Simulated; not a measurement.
# ClF$_{3}$Ti···NH$_{3}$: what the fields show

```json
{"atom": "Ti", "x (Å)": "0.1684", "y (Å)": "0.0304", "z (Å)": "0.0477"}
{"atom": "Cl", "x (Å)": "0.4743", "y (Å)": "-0.1900", "z (Å)": "2.3355"}
{"atom": "F", "x (Å)": "1.7335", "y (Å)": "0.0555", "z (Å)": "-0.6480"}
{"atom": "F", "x (Å)": "-0.5724", "y (Å)": "1.5206", "z (Å)": "-0.3927"}
{"atom": "F", "x (Å)": "-0.6460", "y (Å)": "-1.3091", "z (Å)": "-0.6647"}
{"atom": "N", "x (Å)": "-2.8323", "y (Å)": "-0.0400", "z (Å)": "1.2979"}
{"atom": "H", "x (Å)": "-2.7878", "y (Å)": "-0.7553", "z (Å)": "0.5766"}
{"atom": "H", "x (Å)": "-2.7269", "y (Å)": "0.8804", "z (Å)": "0.8792"}
{"atom": "H", "x (Å)": "-2.0745", "y (Å)": "-0.1925", "z (Å)": "1.9869"}
```

Not at a stationary point (largest force 1.6 eV/Å).

These are results of RKS PBE0-D4/def2-SVP, not measurements.

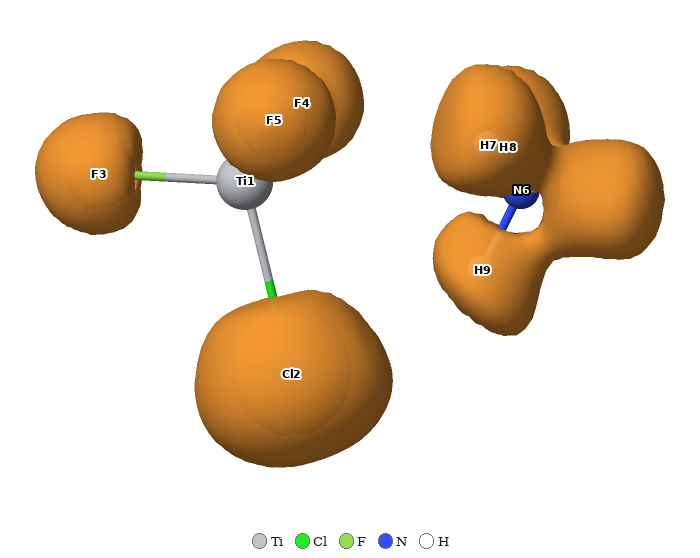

Figure 1. Isosurface of the ELF at 0.8 (orange), seen at an oblique angle. Core shells and regions of very low density are left out.

Identify the bonds, lone pairs and shells in this picture.

Answer. At this value the surface marks out one region wrapped around Cl (its valence shell), three regions wrapped around F (the valence shell of each) and one joined region spread over several atoms (H, N), in which their bonds and any lone pairs are merged. Along the contacts the grid gives the following. Ti1···N6 (3.25 Å): the ELF dips to about 0 between them. Ti–F (1.71 Å): the ELF peaks at about 0.85 in the valence shell of F, 0.5 Å from its nucleus, and drops to about 0.25 between the two atoms.

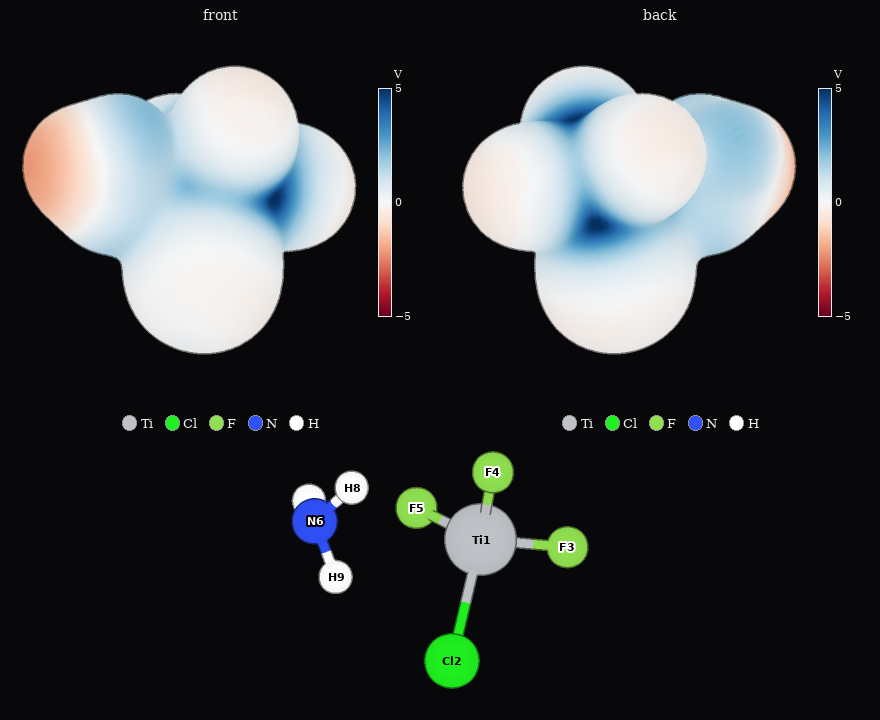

Figure 2. The electrostatic potential painted on the density surface at 0.004 e/bohr³, seen from the front and from behind; the colour scale runs from red (negative) to blue (positive). The bare structure is drawn below in the same view.

Describe the electrostatic potential map.

Answer. The most negative region (about −2.0 V) lies over N6, the most positive (about +4.7 V) over Ti1. N6 is a likely acceptor of a hydrogen bond.

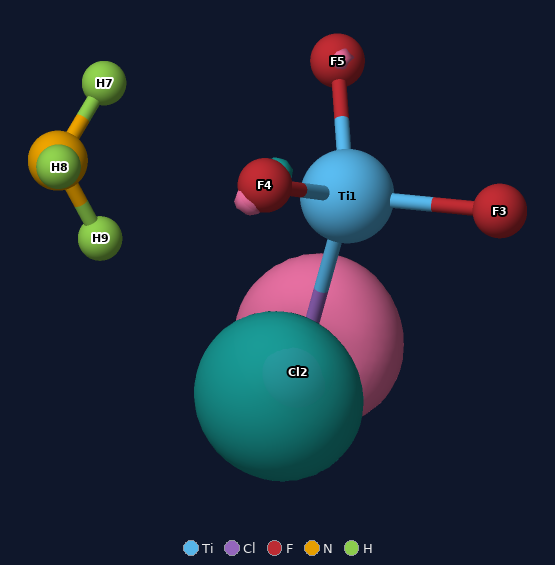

Figure 3. The HOMO−1 at ±0.2 Å⁻³ᐟ² (teal and pink are the two phases), seen at a tilt.

Describe this orbital and give its energy.

Answer. By Hirshfeld shares it lies mainly on Cl2 (about 90 %) and Ti1 (about 10 %); largely a lone pair of Cl2. Its energy is −9.69 eV.

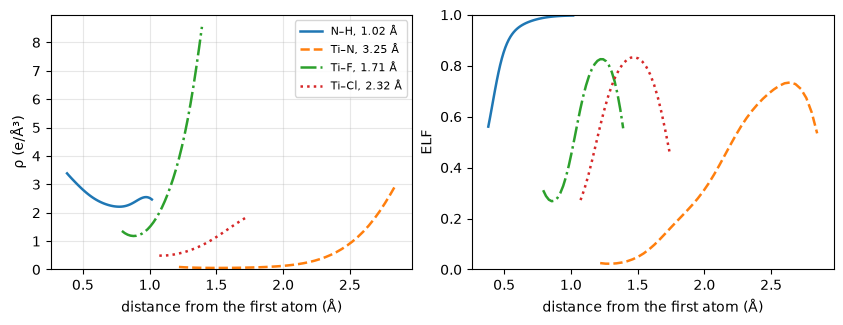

Figure 4. Total electron density and ELF along straight lines between neighbouring atoms. The curves leave out the atomic cores.

Compare the contacts.

Answer. N–H (1.02 Å): ρ at the midpoint is about 2.8 e/Å³; the ELF climbs to about 1 towards the hydrogen, as it does in any bond to H; an ordinary covalent bond to hydrogen.
Ti1···N6 (3.25 Å): the density falls to about 0.06 e/Å³ on the way; the ELF dips to about 0 between them.
Ti–F (1.71 Å): ρ is about 1.2 e/Å³ halfway; the ELF peaks at about 0.85 in the valence shell of F, 0.5 Å from its nucleus, and drops to about 0.25 between the two atoms.
Ti–Cl (2.32 Å): ρ at the midpoint is about 0.51 e/Å³; the ELF peaks at about 0.85 in the valence shell of Cl, 0.8 Å from its nucleus, and is about 0.45 at the midpoint.

The PBE0-D4/def2-SVP relaxation behind this (9 atoms in its input) took 40 s of wall time on 4 threads of Arm Neoverse V1, with a peak memory of 0.34 GiB. The command was `dft run input.yaml --threads 4 --pin off --max-ram 5120MiB --backend cpu --events-out ev --progress --plain --runs-dir out`. The host was shared, so the time is rough. The program was a development build.
